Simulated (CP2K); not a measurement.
**Core excitations of chloropyrazine**

Aim: the absorption lines of gas-phase chloropyrazine (C K edge), atom by atom, and how they depend on functional, basis and the core-level correction.

Main program and level: CP2K 2026.2; linear-response TDDFT with core-valence separation, all-electron GAPW.

## 1. Set-up

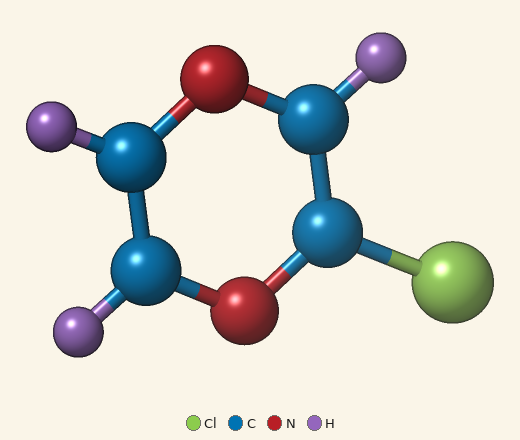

The cell as given, tilted (chlorine green, carbon blue, nitrogen red, hydrogen purple).

Bond lengths: Cl1–C2 1.711 Å, C2–C3 1.386 Å, C3–N4 1.357 Å, N4–C5 1.354 Å, C5–C6 1.387 Å, C2–N7 1.351 Å, C6–N7 1.353 Å, C3–H8 1.084 Å, C5–H9 1.085 Å, C6–H10 1.084 Å. Angles: Cl1–C2–C3 121.9°, Cl1–C2–N7 115.4°, C3–C2–N7 122.8°, C2–C3–N4 122.3°, C2–C3–H8 121.8°, N4–C3–H8 115.9°, C3–N4–C5 115.0°, N4–C5–C6 122.4°, N4–C5–H9 116.1°, C6–C5–H9 121.5°, C5–C6–N7 122.7°, C5–C6–H10 121.4°, N7–C6–H10 115.9°, C2–N7–C6 114.9°.

## 2. Geometry

The start structure is a rough guess, built from the bonding pattern.

Input file run.inp:

```
&GLOBAL
  PROJECT mol
  RUN_TYPE GEO_OPT
  PRINT_LEVEL LOW
  PREFERRED_DIAG_LIBRARY SCALAPACK
&END GLOBAL
&MOTION
  &GEO_OPT
    OPTIMIZER BFGS
    MAX_ITER 60
    MAX_FORCE 6.0E-4
    MAX_DR 6.0E-3
    RMS_DR 3.0E-3
  &END GEO_OPT
&END MOTION
&FORCE_EVAL
  &DFT
    BASIS_SET_FILE_NAME BASIS_MOLOPT_UZH
    POTENTIAL_FILE_NAME POTENTIAL_UZH
    CHARGE 0
    &MGRID
      CUTOFF 320
      REL_CUTOFF 40
    &END MGRID
    &SCF
      EPS_SCF 1.0E-6
      MAX_SCF 60
    &END SCF
    &XC
      &XC_FUNCTIONAL PBE
      &END XC_FUNCTIONAL
    &END XC
  &END DFT
  &SUBSYS
    &CELL
      ABC 12 12 12
      PERIODIC XYZ
    &END CELL
    &TOPOLOGY
      &CENTER_COORDINATES
      &END CENTER_COORDINATES
    &END TOPOLOGY
    &COORD
      Cl    2.531200   -1.577100   -0.043900
      C     1.084300   -0.663700   -0.017300
      C     1.090200    0.711200    0.155400
      N    -0.051700    1.444600    0.177900
      C    -1.192100    0.733000    0.019500
      C    -1.191000   -0.643500   -0.153000
      N    -0.053000   -1.375600   -0.175700
      H     2.011800    1.267100    0.281100
      H    -2.115200    1.302100    0.034700
      H    -2.114500   -1.198000   -0.278700
    &END COORD
    &KIND Cl
      BASIS_SET TZV2P-MOLOPT-PBE-GTH-q7
      POTENTIAL GTH-PBE-q7
    &END KIND
    &KIND C
      BASIS_SET TZV2P-MOLOPT-PBE-GTH-q4
      POTENTIAL GTH-PBE-q4
    &END KIND
    &KIND N
      BASIS_SET TZV2P-MOLOPT-PBE-GTH-q5
      POTENTIAL GTH-PBE-q5
    &END KIND
    &KIND H
      BASIS_SET TZV2P-MOLOPT-PBE-GTH-q1
      POTENTIAL GTH-PBE-q1
    &END KIND
  &END SUBSYS
&END FORCE_EVAL
```

Started as:

```console
$ OMP_NUM_THREADS=2 cp2k.psmp -i run.inp -o run.out
```

Numbers of over 12 decimals in the logs are rounded to 6 here.

What it wrote:

```text
 [... set-up and first SCF ...]
    21 DIIS/Diag.  0.82E-06    1.0     0.00000073       -59.3773373509  1.28E-13
  *** SCF run converged in    21 steps ***
  Electronic density on regular grids:        -36.0000000001       -0.0000000001
  Core density on regular grids:               35.9999999975       -0.0000000025
  Total charge density on r-space grids:       -0.0000000026
  Total charge density g-space grids:          -0.0000000026
  Overlap energy of the core charge distribution:               1.89947e-06
[...]
Total charge density on r-space grids:       -0.0000000023
  Total charge density g-space grids:          -0.0000000023
  Overlap energy of the core charge distribution:               1.66911e-06
  Self energy of the core charge distribution:               -140.942476
  Core Hamiltonian energy:                                     40.338086
  Hartree energy:                                              57.151736
  Exchange-correlation energy:                                -15.926986
  Total energy:                                               -59.379638
 ENERGY| Total FORCE_EVAL ( QS ) energy [hartree]            -59.379638
```

Wall time 3.8 min (2 threads of Arm Neoverse V2, shared host); peak memory 1 GiB; 6.6 min of CPU time.

The optimisation converged. Bond lengths (Å): Cl1–C2 1.746, C2–C3 1.404, C2–N7 1.325, C3–N4 1.337, N4–C5 1.345, C5–C6 1.394, C6–N7 1.346, C–H 1.091.

## 3. C K edge, PBEh(45%), aug-pc-1

One atom of each bonding pattern is excited: C2 (bonded to C, Cl and N), C3 (bonded to C, N and H), C5 (bonded to C, N and H) and C6 (bonded to C, N and H).

Input file run.inp:

```
&GLOBAL
  PROJECT mol
  RUN_TYPE ENERGY
  PRINT_LEVEL LOW
  PREFERRED_DIAG_LIBRARY SCALAPACK
&END GLOBAL
&FORCE_EVAL
  &DFT
    BASIS_SET_FILE_NAME EMSL_BASIS_SETS
    POTENTIAL_FILE_NAME POTENTIAL
    AUTO_BASIS RI_XAS MEDIUM
    CHARGE 0
    &MGRID
      CUTOFF 300
      REL_CUTOFF 50
      NGRIDS 5
    &END MGRID
    &QS
      METHOD GAPW
    &END QS
    &POISSON
      PERIODIC NONE
      PSOLVER WAVELET
    &END POISSON
    &SCF
      SCF_GUESS ATOMIC
      EPS_SCF 1.0E-07
      MAX_SCF 60
    &END SCF
    &XC
      &XC_FUNCTIONAL
        &HYB_GGA_XC_PBEH
          _BETA 0.45
        &END HYB_GGA_XC_PBEH
      &END XC_FUNCTIONAL
      &HF
        FRACTION 0.45
        &MEMORY
          MAX_MEMORY 4800
        &END MEMORY
      &END HF
    &END XC
    &XAS_TDP
      &DONOR_STATES
        DEFINE_EXCITED BY_INDEX
        ATOM_LIST 2 3 5 6
        STATE_TYPES 1s 1s 1s 1s
        N_SEARCH 11
        LOCALIZE
      &END DONOR_STATES
      TAMM_DANCOFF T
      N_EXCITED 30
      GRID C 150 200
      &KERNEL
        RI_REGION 3
        &XC_FUNCTIONAL
          &HYB_GGA_XC_PBEH
            _BETA 0.45
          &END HYB_GGA_XC_PBEH
        &END XC_FUNCTIONAL
        &EXACT_EXCHANGE
          FRACTION 0.45
        &END EXACT_EXCHANGE
      &END KERNEL
    &END XAS_TDP
    &LOCALIZE
    &END LOCALIZE
  &END DFT
  &SUBSYS
    &CELL
      ABC 13 13 13
      PERIODIC NONE
    &END CELL
    &TOPOLOGY
      &CENTER_COORDINATES
      &END CENTER_COORDINATES
    &END TOPOLOGY
    &COORD
      Cl    2.569827   -1.552264   -0.094721
      C     1.062366   -0.671891   -0.044250
      C     1.087397    0.714444    0.179012
      N    -0.049002    1.416217    0.230248
      C    -1.193619    0.732692    0.051661
      C    -1.197735   -0.642918   -0.176186
      N    -0.057819   -1.356766   -0.220551
      H     2.028829    1.250526    0.311992
      H    -2.122638    1.304502    0.092787
      H    -2.127605   -1.194542   -0.329992
    &END COORD
    &KIND Cl
      BASIS_SET aug-pc-1
      POTENTIAL ALL
    &END KIND
    &KIND C
      BASIS_SET aug-pc-1
      POTENTIAL ALL
    &END KIND
    &KIND N
      BASIS_SET aug-pc-1
      POTENTIAL ALL
    &END KIND
    &KIND H
      BASIS_SET aug-pc-1
      POTENTIAL ALL
    &END KIND
  &END SUBSYS
&END FORCE_EVAL
```

What it wrote:

```text
[banner, memory and clock lines left out]
 [... set-up lines ...]
 [... banner ...]
 TOTAL NUMBERS AND MAXIMUM NUMBERS
  Total number of            - Atomic kinds:                                   4
                             - Atoms:                                         10
                             - Shell sets:                                    71
                             - Shells:                                        80
                             - Primitive Cartesian functions:                134
                             - Cartesian basis functions:                    206
                             - Spherical basis functions:                    192
  Maximum angular momentum of the orbital basis functions:                     2
 SCF PARAMETERS         Density guess:                                    ATOMIC
                        max_scf:                                              60
                        max_scf_history:                                       0
                        max_diis:                                              4
                        eps_scf:                                        1.00E-07
                        eps_scf_history:                                0.00E+00
                        eps_diis:                                       1.00E-01
                        eps_eigval:                                     1.00E-05
                        level_shift [a.u.]:                             0.000000
                        Mixing method:                           DIRECT_P_MIXING
                        No outer SCF
 Extrapolation method: initial_guess
 Number of electrons:                                                         58
 Number of occupied orbitals:                                                 29
 Number of molecular orbitals:                                                29
 Number of orbital functions:                                                192
 Number of independent orbital functions:                                    192
 SCF WAVEFUNCTION OPTIMIZATION
  Step     Update method      Time    Convergence         Total energy    Change
     1 P_Mix/Diag. 0.40E+00   13.6     2.70854519      -725.5591077744 -7.26E+02
     2 P_Mix/Diag. 0.40E+00    2.6     1.98879510      -724.4877757333  1.07E+00
     3 P_Mix/Diag. 0.40E+00    2.5     1.40258697      -723.9905065950  4.97E-01
     4 P_Mix/Diag. 0.40E+00    2.6     0.99026467      -723.7464310463  2.44E-01
     5 P_Mix/Diag. 0.40E+00    2.5     0.68280233      -723.6201452996  1.26E-01
     6 P_Mix/Diag. 0.40E+00    2.6     0.46349266      -723.5518739034  6.83E-02
     7 P_Mix/Diag. 0.40E+00    2.7     0.31090823      -723.5137132867  3.82E-02
     8 P_Mix/Diag. 0.40E+00    2.7     0.20677129      -723.4918702389  2.18E-02
     9 P_Mix/Diag. 0.40E+00    2.6     0.13665184      -723.4791634032  1.27E-02
    10 P_Mix/Diag. 0.40E+00    2.6     0.08989787      -723.4716918740  7.47E-03
    11 DIIS/Diag.  0.61E-03    2.6     0.06800823      -723.4672679641  4.42E-03
    12 DIIS/Diag.  0.23E-04    2.6     0.00004387      -723.4607289632  6.54E-03
    13 DIIS/Diag.  0.54E-05    2.6     0.00011231      -723.4607289657 -2.46E-09
    14 DIIS/Diag.  0.42E-05    2.6     0.00006339      -723.4607289658 -1.63E-10
    15 DIIS/Diag.  0.28E-05    2.6     0.00001630      -723.4607289659 -5.48E-11
    16 DIIS/Diag.  0.35E-06    2.6     0.00000071      -723.4607289659 -2.16E-11
    17 DIIS/Diag.  0.26E-06    2.6     0.00000063      -723.4607289659 -1.14E-13
    18 DIIS/Diag.  0.21E-06    2.6     0.00000054      -723.4607289659 -2.27E-13
    19 DIIS/Diag.  0.46E-07    2.6     0.00000003      -723.4607289659 -1.14E-13
  *** SCF run converged in    19 steps ***
  Electronic density on regular grids:        -40.2863198689       17.7136801311
  Core density on regular grids:               58.0000000000       -0.0000000000
  Hard and soft densities (Lebedev):         -334.8710413842     -317.1573607090
  Total Rho_soft + Rho1_hard - Rho1_soft      -58.0000005441
  Total charge density (r-space):              -0.0000005441
  Total Rho_soft + Rho0_soft (g-space):        -0.0000011151
  Overlap energy of the core charge distribution:               6.44665e-06
  Self energy of the core charge distribution:               -415.123988
  Core Hamiltonian energy:                                   -308.375942
  Hartree energy:                                             135.673288
  Exchange-correlation energy:                                -11.587794
  Hartree-Fock Exchange energy:                               -28.101519
  GAPW| Exc from hard and soft atomic rho1:                   -24.705303
  GAPW| local Eh = 1 center integrals:                        -71.239477
  Total energy:                                              -723.460729
  !===========================================================================!
  !                              XAS TDP                                      !
  !    Starting TDDFPT driven X-rays absorption spectroscopy calculations     !
  !===========================================================================!
  # Create and initialize the XAS_TDP environment
 LOCALIZE| The spread relative to a set of orbitals is computed
 LOCALIZE| Orbitals to be localized: Those with index between          1 and       11
 LOCALIZE| Spread defined by the Berry phase operator
 LOCALIZE| Optimal unitary transformation generated by Jacobi algorithm
  XAS_TDP| Reference calculation: Restricted Closed-Shell Kohn-Sham
  XAS_TDP| Tamm-Dancoff Approximation (TDA): On
  XAS_TDP| Transition Dipole Representation: VELOCITY
  XAS_TDP| EPS_PGF_XAS: 1.0E-05 (= EPS_PGF_ORB)
  XAS_TDP| EPS_FILTER: 1.0E-10
  XAS_TDP| Radial Grid(s) Info: Kind,  na,  nr
                                   C, 150, 200
  XAS_TDP| RI Region's Radius:  3.00 Ang
  XAS_TDP| XC Kernel Functional(s) used for the kernel:
 [... set-up lines ...]
  XAS_TDP| Exact Exchange Kernel: Yes
  EXACT_EXCHANGE| Scale: 0.450
  EXACT_EXCHANGE| Potential : Coulomb
  EXACT_EXCHANGE| EPS_SCREENING: 1.0E-08
  XAS_TDP| Overlap matrix occupation:  1.00
  # Localizing core orbitals for better identification
    Spread Functional     sum_in -w_i ln(|z_in|^2)    sum_in w_i(1-|z_in|^2)
                          sum_in w_i(1-|z_in|^2)/n
    Initial Spread (Berry) :                 1.4689973047        1.4660293172
                                             0.1332753925
    Localization by iterative Jacobi rotation
    Localization  for spin   1 converged in   4924 iterations
    Spread Functional     sum_in -w_i ln(|z_in|^2)    sum_in w_i(1-|z_in|^2)
                          sum_in w_i(1-|z_in|^2)/n
    Total Spread (Berry) :                   1.2240811054        1.2222962813
                                             0.1111178438
  # Diagonalize localized MOs wrt the KS matrix in the subspace of each excited
    atom for better donor state identification.
  # Assign the relevant subset of the   11  lowest energy MOs to excited atoms
                    Associated    Associated        Distance to   MO spread (Ang^2)
  Spin  MO index    atom index     atom kind    MO center (Ang)   -w_i ln(|z_ij|^2)
     1         4             2             C          5.853E-05           2.772E-02
     1         5             3             C          5.203E-05           2.774E-02
     1         6             6             C          6.500E-05           2.773E-02
     1         7             5             C          5.412E-05           2.774E-02
  # Integrating the xc kernel on the atomic grids ...
      Excited atom, natoms in RI_REGION:
                 2                    8
                 3                    8
                 5                    8
                 6                    8
  # Computing the RI 3-center Coulomb integrals ...
  # Computing the RI 3-center Exchange integrals for batch    1(/   2) of 2 atoms of kind: C
  # Start of calculations for donor state of type 1s for atom   3 of kind C
    The following localized MO(s) have been associated with the donor state(s)
    based on the overlap with the components of a minimal STO basis:
                                             Spin   MO index     overlap(sum)
                                                1          5          0.99317
    The next best overlap for spin 1 is 0.00000 for MO with index    1
    Mulliken population analysis retricted to the associated MO(s) yields:
                                                  Spin  MO index     charge
                                                     1         5      0.993
    Calculations done:
    First singlet XAS excitation energy (eV):                281.362687
  # Start of calculations for donor state of type 1s for atom   5 of kind C
    The following localized MO(s) have been associated with the donor state(s)
    based on the overlap with the components of a minimal STO basis:
                                             Spin   MO index     overlap(sum)
                                                1          7          0.99276
    The next best overlap for spin 1 is 0.00000 for MO with index    1
    Mulliken population analysis retricted to the associated MO(s) yields:
                                                  Spin  MO index     charge
                                                     1         7      0.993
    Calculations done:
    First singlet XAS excitation energy (eV):                281.390345
  # Computing the RI 3-center Exchange integrals for batch    2(/   2) of 2 atoms of kind: C
  # Start of calculations for donor state of type 1s for atom   2 of kind C
    The following localized MO(s) have been associated with the donor state(s)
    based on the overlap with the components of a minimal STO basis:
                                             Spin   MO index     overlap(sum)
                                                1          4          0.98889
    The next best overlap for spin 1 is 0.00000 for MO with index    1
    Mulliken population analysis retricted to the associated MO(s) yields:
                                                  Spin  MO index     charge
                                                     1         4      0.988
    Calculations done:
    First singlet XAS excitation energy (eV):                282.727721
  # Start of calculations for donor state of type 1s for atom   6 of kind C
    The following localized MO(s) have been associated with the donor state(s)
    based on the overlap with the components of a minimal STO basis:
                                             Spin   MO index     overlap(sum)
                                                1          6          0.99194
    The next best overlap for spin 1 is 0.00000 for MO with index    1
    Mulliken population analysis retricted to the associated MO(s) yields:
                                                  Spin  MO index     charge
                                                     1         6      0.992
    Calculations done:
    First singlet XAS excitation energy (eV):                281.359806
  !===========================================================================!
  !     End of TDDFPT driven X-rays absorption spectroscopy calculations      !
  !===========================================================================!
 ENERGY| Total FORCE_EVAL ( QS ) energy [hartree]           -723.460729
```

It took 80 s on 2 threads; peak memory 2.1 GiB.

192 basis functions. The leading line of an atom is its first one with 35 % of the strongest within 2.5 eV of its lowest line over the strength cut. The first lines with a strength over 0.0015, states within 0.01 eV together:

```csv
atom,energy (eV),states,"strength, one atom"
"C2 (bonded to C, Cl and N)",282.73,1,0.0588
,284.50,1,0.0034
,284.83,1,0.0558
,288.50,1,0.0015
,288.66,1,0.0018
,289.19,1,0.0020
,289.72,1,0.0045
"C3 (bonded to C, N and H)",281.36,1,0.0542
,283.31,1,0.0036
,285.44,1,0.0162
,286.20,1,0.0024
,286.55,1,0.0028
,287.03,1,0.0034
,287.56,1,0.0019
"C5 (bonded to C, N and H)",281.39,1,0.0550
,282.94,1,0.0031
,285.24,1,0.0131
,286.36,1,0.0035
,286.74,1,0.0031
,287.10,1,0.0015
,287.38,1,0.0042
"C6 (bonded to C, N and H)",281.36,1,0.0561
,283.27,1,0.0030
,285.39,1,0.0132
,286.48,1,0.0038
,286.75,1,0.0040
,286.84,1,0.0033
,286.86,1,0.0049
```

On this uncorrected scale the thresholds (GW2X ionisation energy less its shift, from the run below) lie at C2 289.0, C3 287.7, C5 287.5 and C6 287.6 eV; lines above them are discretised continuum.

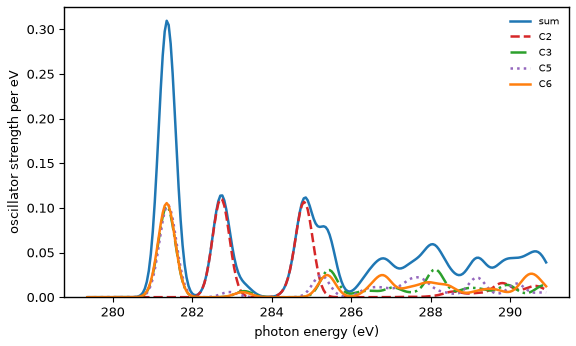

The C K spectrum of all atoms, Gaussian full width 0.5 eV.

[end of part 1 of 3]

[Banner, clock and machine lines of the logs are left out without a mark of their own.]

[Logs are printed without paths, hosts, clocks, repeated set-up lines and the standing remarks that a program may print on its own settings, such as how far it seeks lower states.]

[Hosts, paths, dates, database ids (printed as entryN), source tags and the programs' standing remarks are cut or masked in the printed files.]
